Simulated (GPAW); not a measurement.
# Quasiparticle gap of YN (honeycomb monolayer) in GPAW, part 2 of 2

Aim: the G0W0 gap of YN (honeycomb monolayer) on LDA, step by step.

GPAW 26.7.0; LDA and many-body steps on it, plane waves. Known limits of the many-body steps: not at the basis limit; no spin-orbit coupling.

So far. Step 3 (Ground state): The gap is indirect, with the least direct gap 1.12 eV higher. Step 4 (Empty states on the mesh, 9×9×1 mesh, 233 bands): On this mesh the gap is 0.593 eV.

**5. Screening and self-energy, 9×9×1 mesh, 103 bands, screening to 48 eV**

Now the one-shot GW correction: screening in the RPA, then the self-energy of the levels asked for.

This step: G0W0 on LDA, plane waves, PAW.

Contents of run.py:

```python
import json
import numpy as np
from gpaw.mpi import world
from gpaw.response.g0w0 import G0W0

gw = G0W0('full.gpw',
    filename='gw',
    kpts=[0, 6],
    bands=(6, 10),
    ecut=48,
    nbands=103,
    truncation='2D',
    integrate_gamma='sphere',
    q0_correction=True,
    frequencies={'type': 'nonlinear', 'domega0': 0.15, 'omega2': 15.0},
    eta=0.1,
    nblocksmax=True)
gw.calculate()
res = {mode: {k: v for k, v in r.items() if k != 'sigma_eskwn'}
       for mode, r in gw.all_results.items()}

if world.rank == 0:
    with open('result.json', 'w') as f:
        json.dump(res, f, default=lambda x: x.tolist())
```

On the command line:

```
mpirun -n 8 gpaw python run.py
```

Numbers of over 12 decimals in the logs are rounded to 6 here.

The program printed:

```text
Using integrator: PointIntegrator
NonLinearFrequencyDescriptor(from 0.000 to 87.934 eV, 172 points)
Nonperiodic BCs:  [False False  True]
Using integrator: PointIntegrator
NonLinearFrequencyDescriptor(from 0.000 to 87.934 eV, 172 points)
Nonperiodic BCs:  [False False  True]
Applying analytical 2D correction to W:
    Evaluating Gamma point contribution to W on a 13x13x1 grid
  ___  _ _ _
 |   || | | |
 | | || | | |
 |__ ||_____|
 |___|

BZ k-points: Symmetries present (total): 6

  [... matrices ...]
81 k-points: 9 x 9 x 1 Monkhorst-Pack grid
12 k-points in the irreducible part of the Brillouin zone
       k-points in crystal coordinates                weights
   0:     0.00000000    0.00000000    0.00000000          1/81
   1:     0.11111111    0.00000000    0.00000000          6/81
   2:     0.22222222   -0.11111111    0.00000000          6/81
   3:     0.22222222    0.00000000    0.00000000          6/81
   4:     0.33333333   -0.11111111    0.00000000         12/81
   5:     0.33333333    0.00000000    0.00000000          6/81
   6:     0.33333333    0.33333333    0.00000000          2/81
   7:     0.44444444   -0.22222222    0.00000000          6/81
   8:     0.44444444   -0.11111111    0.00000000         12/81
   9:     0.44444444    0.00000000    0.00000000          6/81
          ...
  11:     0.44444444    0.44444444    0.00000000          6/81

Distributing spins, k-points and bands (1 x 2 x 4) over 1 process
Number of blocks: 8

Quasi particle states:
k-points (IBZ indices): [0, 6]
Band range: (6, 10)
  [... matrices ...]
Computational parameters:
Plane wave cut-off: 48 eV
Number of bands: 103
Coulomb cutoff: 2D
Broadening: 0.1 eV

fxc modes: GW
Kernel: RPA
Using full-frequency real axis integration
Summing all q:

Calculating screened Coulomb potential
2D Coulomb truncation
NonLinearFrequencyDescriptor(from 0.000 to 87.934 eV, 172 points)
Removing empty qpoint cache files...

Calculating chi0 body with:
    Ground state adapter containing:
    Number of spins: 1
    Number of kpoints: 81
    Number of irreducible kpoints: 12
    Number of completely occupied states: 8
    Number of partially occupied states: 8
    Occupied states memory: 4.921875 M / cpu

    Linear response parametrization:
    q_c: [0.0, 0.0, 0.0]
    Number of frequency points: 172
    Planewave cutoff: 48.0
    Number of bands: 103
    Number of planewaves: 109
    Broadening (eta): 0.1
    comm.size: 8
    kncomm.size: 1
    blockcomm.size: 8

    Memory estimate of potentially large arrays:
        chi0_wGG: 3.897728 M / cpu
Integrating chi0 body.

Symmetries of q_c:
    Direct symmetries (Uq -> q): 6
    Indirect symmetries (TUq -> q): 6
In total 12 allowed symmetries.

  [... matrices ...]
12 groups of equivalent kpoints. 85.185185% reduction.

Integral kind: spectral function
Integrating chi0 head and wings.

Symmetries of q_c:
    Direct symmetries (Uq -> q): 6
    Indirect symmetries (TUq -> q): 6
In total 12 allowed symmetries.

  [... matrices ...]
12 groups of equivalent kpoints. 85.185185% reduction.

Integral kind: spectral function wings

Calculating chi0 body with:
    Ground state adapter containing:
    Number of spins: 1
    Number of kpoints: 81
    Number of irreducible kpoints: 12
    Number of completely occupied states: 8
    Number of partially occupied states: 8
    Occupied states memory: 4.921875 M / cpu

[... the further q-points ...]

Results:
f:      Occupation numbers
eps:     KS-eigenvalues [eV]
vxc:     KS vxc [eV]
exx:     Exact exchange [eV]
sigma:   Self-energies [eV]
dsigma:  Self-energy derivatives
Z:       Renormalization factors
qp:      QP-energies [eV]

k-point 0 (0): (0.000, 0.000, 0.000)                GW
band       f     eps     vxc     exx   sigma  dsigma       Z      qp
                                                                   GW
   6   1.000  -2.946 -16.590 -20.536   3.454  -0.437   0.696  -3.289
   7   1.000  -1.968 -13.043 -16.040   1.976  -0.326   0.754  -2.737
   8   0.000  -0.258  -6.387  -2.831  -2.310  -0.208   0.828   0.773
   9   0.000   2.101  -5.743  -3.118  -1.632  -0.222   0.818   2.913

k-point 1 (6): (0.333, 0.333, 0.000)                GW
band       f     eps     vxc     exx   sigma  dsigma       Z      qp
                                                                   GW
   6   1.000  -2.242 -17.058 -20.682   3.204  -0.400   0.714  -2.542
   7   1.000  -0.850 -16.688 -20.058   2.669  -0.333   0.750  -1.377
   8   0.000   1.566 -10.760  -5.834  -2.870  -0.259   0.794   3.198
   9   0.000   1.793 -13.691  -8.958  -2.383  -0.269   0.788   3.644
```

Run time: 1.7 min. Hardware: 8 MPI ranks of Arm Neoverse V1, shared host; peak memory 3.1 GiB.

Numbers from this step:

```
G0W0 gap on the points computed              : 2.150 eV
least direct G0W0 gap on the computed points : 3.511 eV
Z at the valence top                         : 0.7503
Z at the conduction bottom                   : 0.8276
starting gap on the mesh                     : 0.5926 eV
k of the valence top                         : 0.3333, 0.3333, 0
k of the conduction bottom                   : 0, 0, 0
```

The gap on the mesh goes from 0.59 eV to 2.15 eV, a correction of +1.56 eV.

Limits: finite bands, cutoff and mesh; no spin-orbit coupling. v1 is the top filled band, c1 the lowest empty one. The levels before and after the correction (eV, zero at the valence-band top of each column):

|  | conduction bottom | valence top |
| --- | --- | --- |
| Kohn-Sham | 0.59 | 0.00 |
| G0W0 | 2.15 | 0.00 |

|  | level | energy (eV) |
| --- | --- | --- |
| Kohn-Sham | Γ v2 | -2.096 |
| Kohn-Sham | Γ v1 | -1.117 |
| Kohn-Sham | Γ c1 | 0.593 |
| Kohn-Sham | Γ c2 | 2.952 |
| Kohn-Sham | (0.333 0.333 0) v2 | -1.391 |
| Kohn-Sham | (0.333 0.333 0) v1 | 0.000 |
| Kohn-Sham | (0.333 0.333 0) c1 | 2.416 |
| Kohn-Sham | (0.333 0.333 0) c2 | 2.643 |
| G0W0 | Γ v2 | -1.913 |
| G0W0 | Γ v1 | -1.361 |
| G0W0 | Γ c1 | 2.150 |
| G0W0 | Γ c2 | 4.290 |
| G0W0 | (0.333 0.333 0) v2 | -1.165 |
| G0W0 | (0.333 0.333 0) v1 | 0.000 |
| G0W0 | (0.333 0.333 0) c1 | 4.575 |
| G0W0 | (0.333 0.333 0) c2 | 5.021 |

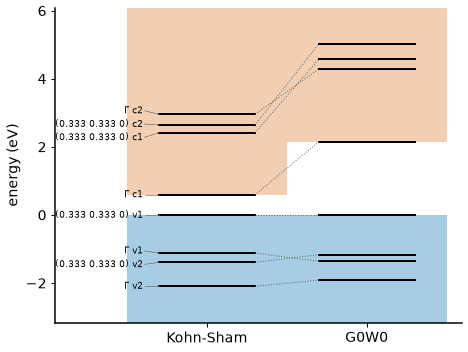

Levels before and after the correction. Shaded: valence and conduction bands.

**6. Where the time went**

Times are wall times on 8 MPI ranks of Arm Neoverse V1, shared host, good to a factor of about two.

| step | time | share | memory (GiB) |
| --- | --- | --- | --- |
| relaxation | 35 s | 14 % | 1.8 |
| ground state | 6.3 s | 2 % | 1.4 |
| empty states on the mesh | 1.9 min | 44 % | 1.9 |
| screening and self-energy | 1.7 min | 40 % | 3.1 |

**7. Outcome**

| Property | Result |
| --- | --- |
| LDA gap | 0.59 eV, indirect |
| G0W0 gap on the mesh | 2.15 eV |
| GW settings | 9×9×1 mesh, 103 bands, screening to 48 eV, full frequency, Hilbert transform |
| known limits | not at the basis limit; no spin-orbit coupling |

**Reading.** G0W0 moves the gap on the mesh from 0.59 eV to 2.15 eV (+1.56 eV), with Z of 0.75 and 0.83 at the edges. Only 2 of the mesh's irreducible points were corrected, so a valley elsewhere could overtake. Bands and cutoff are finite, so the gap is not at the basis limit. The miss can reach some tenths of an eV and take either sign; the mesh is an error of its own. These stock PAW sets were not made for GW. In the G0W0 run levels were corrected at 2 k points alone, so a gap called «on the mesh» is the least over those, and an edge elsewhere would be missed. The many-body steps are scalar-relativistic: spin-orbit coupling is not in them.

[Paths, hosts, dates, memory and timing lines, banners, echoed tables and standing remarks are left out of the program output.]

[Logs are printed without paths, hosts, clocks, repeated set-up lines and the standing remarks that a program may print on its own settings, such as how far it seeks lower states.]

[Runs of the session that timed out or met a known fault of the program may be left out.]

[Hosts, paths, dates, database ids (printed as entryN), source tags and the programs' standing remarks are cut or masked in the printed files.]
